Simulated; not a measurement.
# Alloy of ZnO and MgO (42 of 48 Zn sites exchanged), 96 atoms

How does this alloy cell relax, and what gap do PBEsol give?

Method: density functional theory, PAW datasets, plane waves.

### Step 1. Starting point

96 atoms (42 Mg, 6 Zn, 48 O); a = 9.880 Å, b = 11.408 Å, c = 10.095 Å, α = 90.00°, β = 90.00°, γ = 90.00°. All atoms were shaken off their sites by about 0.02 Å along each axis.

Plan of the steps: (2) PBEsol cell relaxation at the single k point (¼, ¼, ¼), on 1 × NVIDIA GB200 with 8 threads of Arm Neoverse-V2.

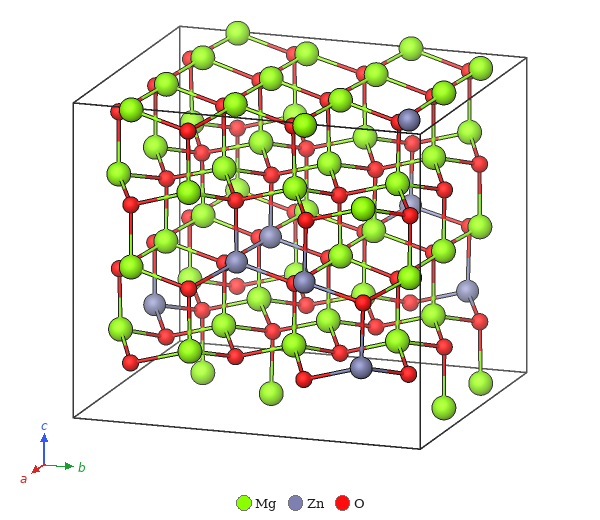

The starting cell, seen slightly off an axis (magnesium green, zinc blue, oxygen red). Atoms on faces are repeated.

### Step 2. Relaxing cell and atoms with PBEsol

File in.yaml:

```yaml
crystal:
  lattice:
    - [9.879892, 0.000000, 0.000000]
    - [0.000000, 11.408317, 0.000000]
    - [0.000000, 0.000000, 10.095173]
  atoms:
    - { symbol: Mg, position: [0.166926, 0.080735, 0.245307] }
    - { symbol: Mg, position: [0.162870, 0.086053, 0.742480] }
    - { symbol: Mg, position: [0.000426, 0.336316, 0.245133] }
    - { symbol: Mg, position: [0.001377, 0.333217, 0.749087] }
    - { symbol: Mg, position: [0.497499, 0.082501, 0.745258] }
    - { symbol: Mg, position: [0.331659, 0.330216, 0.247898] }
    - { symbol: Mg, position: [0.334681, 0.336849, 0.746327] }
    - { symbol: Mg, position: [0.166884, 0.581125, 0.245377] }
    - { symbol: Mg, position: [0.162265, 0.584046, 0.745380] }
    - { symbol: Mg, position: [0.999436, 0.835334, 0.746590] }
    - { symbol: Mg, position: [0.832320, 0.084845, 0.248919] }
    - { symbol: Mg, position: [0.837721, 0.081297, 0.742852] }
    - { symbol: Mg, position: [0.669360, 0.332385, 0.246207] }
    - { symbol: Mg, position: [0.667180, 0.332779, 0.744433] }
    - { symbol: Mg, position: [0.498751, 0.581217, 0.244991] }
    - { symbol: Mg, position: [0.499916, 0.584253, 0.743408] }
    - { symbol: Mg, position: [0.331568, 0.832653, 0.245077] }
    - { symbol: Mg, position: [0.330488, 0.833354, 0.746996] }
    - { symbol: Mg, position: [0.830015, 0.583960, 0.247903] }
    - { symbol: Mg, position: [0.833921, 0.587589, 0.746838] }
    - { symbol: Mg, position: [0.669632, 0.832915, 0.246169] }
    - { symbol: Mg, position: [0.664749, 0.831659, 0.744499] }
    - { symbol: Mg, position: [0.002267, 0.167502, 0.496233] }
    - { symbol: Mg, position: [0.999706, 0.167147, 0.994543] }
    - { symbol: Mg, position: [0.328911, 0.168700, 0.495764] }
    - { symbol: Mg, position: [0.332302, 0.168514, 0.997574] }
    - { symbol: Mg, position: [0.166657, 0.416367, 0.493597] }
    - { symbol: Mg, position: [0.167290, 0.417579, 0.994832] }
    - { symbol: Mg, position: [0.000347, 0.666920, 0.995176] }
    - { symbol: Mg, position: [0.666906, 0.164714, 0.495961] }
    - { symbol: Mg, position: [0.667978, 0.166509, 0.994876] }
    - { symbol: Mg, position: [0.498170, 0.416561, 0.996547] }
    - { symbol: Mg, position: [0.335129, 0.662199, 0.498083] }
    - { symbol: Mg, position: [0.328928, 0.667104, 0.992845] }
    - { symbol: Mg, position: [0.165107, 0.915740, 0.494474] }
    - { symbol: Mg, position: [0.168228, 0.919049, 0.998625] }
    - { symbol: Mg, position: [0.834637, 0.416238, 0.995851] }
    - { symbol: Mg, position: [0.669197, 0.668633, 0.499374] }
    - { symbol: Mg, position: [0.664444, 0.667218, 0.993391] }
    - { symbol: Mg, position: [0.501428, 0.913981, 0.499365] }
    - { symbol: Mg, position: [0.499475, 0.914486, 0.000902] }
    - { symbol: Mg, position: [0.831887, 0.917719, 0.495269] }
    - { symbol: Zn, position: [0.500372, 0.081258, 0.245719] }
    - { symbol: Zn, position: [0.003748, 0.830851, 0.242535] }
    - { symbol: Zn, position: [0.003735, 0.666690, 0.497736] }
    - { symbol: Zn, position: [0.499188, 0.414611, 0.493669] }
    - { symbol: Zn, position: [0.831347, 0.418938, 0.495144] }
    - { symbol: Zn, position: [0.832135, 0.916063, 0.995679] }
    - { symbol: O, position: [0.999832, 0.164922, 0.190905] }
    - { symbol: O, position: [0.999343, 0.165876, 0.692613] }
    - { symbol: O, position: [0.334094, 0.167211, 0.195847] }
    - { symbol: O, position: [0.333277, 0.166142, 0.694772] }
    - { symbol: O, position: [0.164048, 0.415107, 0.195150] }
    - { symbol: O, position: [0.166200, 0.416315, 0.692985] }
    - { symbol: O, position: [0.000120, 0.664438, 0.187970] }
    - { symbol: O, position: [0.996912, 0.669804, 0.693157] }
    - { symbol: O, position: [0.665291, 0.164628, 0.191901] }
    - { symbol: O, position: [0.664281, 0.165698, 0.693872] }
    - { symbol: O, position: [0.498624, 0.420776, 0.194096] }
    - { symbol: O, position: [0.500851, 0.418137, 0.690834] }
    - { symbol: O, position: [0.330080, 0.666540, 0.191901] }
    - { symbol: O, position: [0.331283, 0.665977, 0.691749] }
    - { symbol: O, position: [0.164848, 0.915239, 0.193127] }
    - { symbol: O, position: [0.168999, 0.915969, 0.694320] }
    - { symbol: O, position: [0.834784, 0.416750, 0.195630] }
    - { symbol: O, position: [0.839720, 0.419030, 0.692783] }
    - { symbol: O, position: [0.670997, 0.668113, 0.191573] }
    - { symbol: O, position: [0.669344, 0.665081, 0.692455] }
    - { symbol: O, position: [0.501919, 0.916254, 0.194856] }
    - { symbol: O, position: [0.501427, 0.916859, 0.693556] }
    - { symbol: O, position: [0.834134, 0.915483, 0.189056] }
    - { symbol: O, position: [0.833066, 0.919653, 0.692749] }
    - { symbol: O, position: [0.166504, 0.079847, 0.440373] }
    - { symbol: O, position: [0.167015, 0.082442, 0.944604] }
    - { symbol: O, position: [0.000482, 0.332719, 0.442864] }
    - { symbol: O, position: [0.000055, 0.330430, 0.943113] }
    - { symbol: O, position: [0.499463, 0.081261, 0.442752] }
    - { symbol: O, position: [0.503538, 0.085199, 0.942152] }
    - { symbol: O, position: [0.334655, 0.331035, 0.443199] }
    - { symbol: O, position: [0.332994, 0.333198, 0.941180] }
    - { symbol: O, position: [0.164240, 0.584221, 0.444900] }
    - { symbol: O, position: [0.164204, 0.582280, 0.945902] }
    - { symbol: O, position: [0.997373, 0.834590, 0.447249] }
    - { symbol: O, position: [0.005283, 0.836796, 0.941964] }
    - { symbol: O, position: [0.832297, 0.081247, 0.441107] }
    - { symbol: O, position: [0.833818, 0.080058, 0.939484] }
    - { symbol: O, position: [0.667550, 0.334237, 0.444232] }
    - { symbol: O, position: [0.662958, 0.329913, 0.940979] }
    - { symbol: O, position: [0.500342, 0.582833, 0.443363] }
    - { symbol: O, position: [0.500527, 0.580430, 0.944130] }
    - { symbol: O, position: [0.332705, 0.833443, 0.444505] }
    - { symbol: O, position: [0.335325, 0.834108, 0.941753] }
    - { symbol: O, position: [0.830606, 0.586221, 0.443687] }
    - { symbol: O, position: [0.832794, 0.582046, 0.944121] }
    - { symbol: O, position: [0.665527, 0.833422, 0.442372] }
    - { symbol: O, position: [0.663240, 0.835911, 0.939783] }
  symmetry: { detect: false }
kpoints:
  mp_grid: { grid: [1, 1, 1], shift: [0.25, 0.25, 0.25] }
hamiltonian:
  xc: pbesol
scf:
  occupations: { method: fermi_dirac, width: 0.01 }
relax:
  f_tol: 0.03
  max_steps: 80
  escape_saddle: false
  adjacent_minimum: "off"
  cell: { fix: [alpha, beta, gamma] }
output:
  forces: true
  eigenvalues: true
  populations: true
```

Launch:

```
$ dft run in.yaml --threads 8 --pin off --max-ram 118750MiB --runs-dir r --events-out ev --progress --plain --backend cuda --devices 0, --max-vram 170GiB
```

Only the run's report was kept, not its log:

```
                           item             value
                    plane waves             22255
                       k points                 1
                          bands               486
                      electrons               780
SCF iterations of the last step                 6
               free energy (eV)      -127029.8195
        E at zero smearing (eV)      -127029.8195
              Fermi energy (eV)             7.006
           largest force (eV/Å)  0.003 on atom 30
                 pressure (GPa)              0.00
```

Wall time 6.3 s (1 × NVIDIA GB200 with 8 threads of Arm Neoverse-V2, shared host); peak host memory 2 GiB.

The walk (solves on a freshly chosen basis count as rows, and their energies jump a little):

```
accepted step  energy change (eV)  largest force component (eV/Å)  SCF cycles  pressure (GPa)
            1               0.000                           0.996          10            0.23
            2              -0.563                           0.681           6            0.08
            3              -0.849                           0.154           6            0.07
            4              -0.862                           0.065           6            0.00
            5              -0.863                           0.003           6            0.00
            6              -0.867                           0.003           6            0.00
```

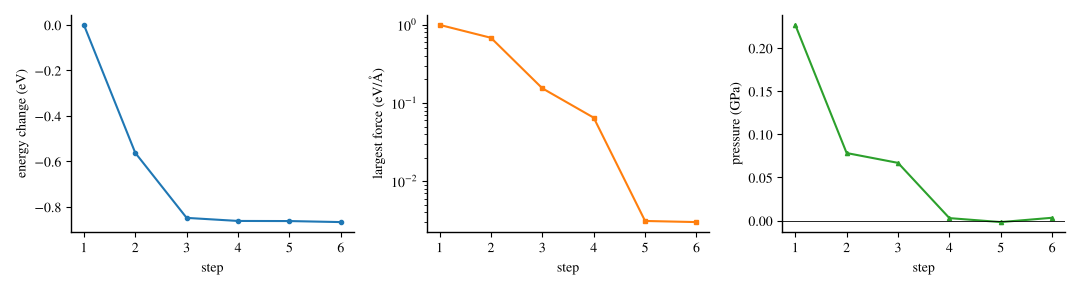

Energy, largest force component and pressure along the relaxation.

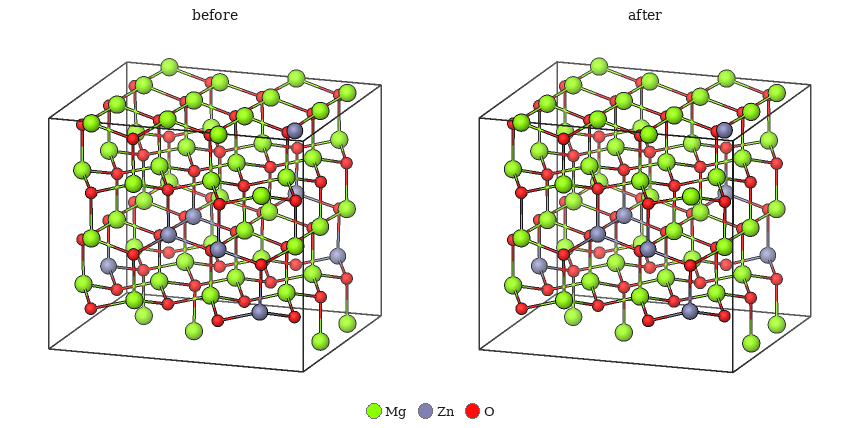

The cell before and after the relaxation.

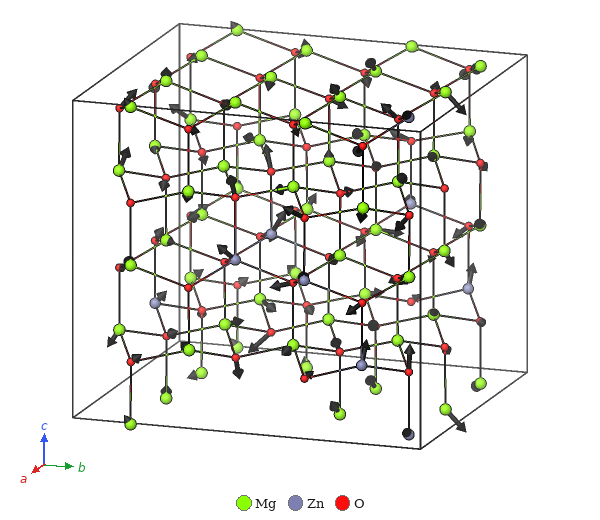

The relaxed cell; black arrows show the larger shifts of the atoms, drawn 15 times longer.

|  | before | after | change |
| --- | --- | --- | --- |
| a (Å) | 9.880 | 9.865 | -0.15 % |
| b (Å) | 11.408 | 11.388 | -0.18 % |
| c (Å) | 10.095 | 10.134 | +0.38 % |
| volume (Å³/atom) | 11.853 | 11.859 | +0.05 % |

Bonds in the relaxed cell, counted within a distance cut:

```
pair  count  mean (Å)  spread (Å)  least   most
Mg–O    168     1.978       0.008  1.965  1.996
O–Zn     24     1.984       0.010  1.967  2.004
```

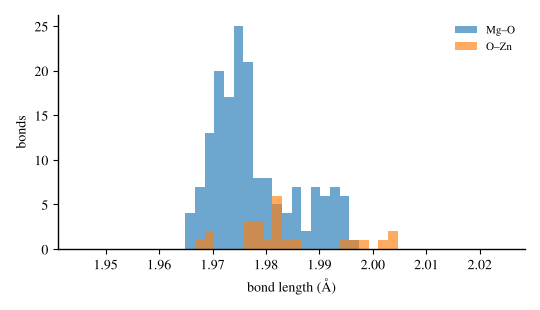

Spread of the bond lengths.

At the single k point (¼, ¼, ¼) the filled levels end at 5.218 eV and the empty ones begin at 8.795 eV, a spacing of 3.58 eV.

### Step 3. What came out

```
             level         time  top filled to lowest empty (eV)
PBEsol, relaxation  6.3 s (GPU)                             3.58
```

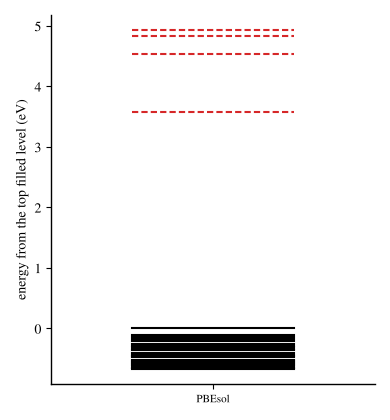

Levels near the gap by PBEsol: filled black, empty red and dashed.

```
     quantity                                                                        value
   relaxation                                             6 recorded steps, 0.87 eV gained
largest shift                                                                 0.08 Å (O66)
 relaxed cell  a = 9.865 Å, b = 11.388 Å, c = 10.134 Å, α = 90.00°, β = 90.00°, γ = 90.00°
   mean bonds                                                     Mg–O 1.978, O–Zn 1.984 Å
```

**In words.** The relaxation lowers the energy by 0.87 eV; the largest shift is 0.08 Å (O66), while the volume changes by +0.1 %. The mean lengths differ by only 0.01 Å, over all coordinations together. With one k point the spacing samples only the states that fold onto it, so it can exceed the gap over the zone.
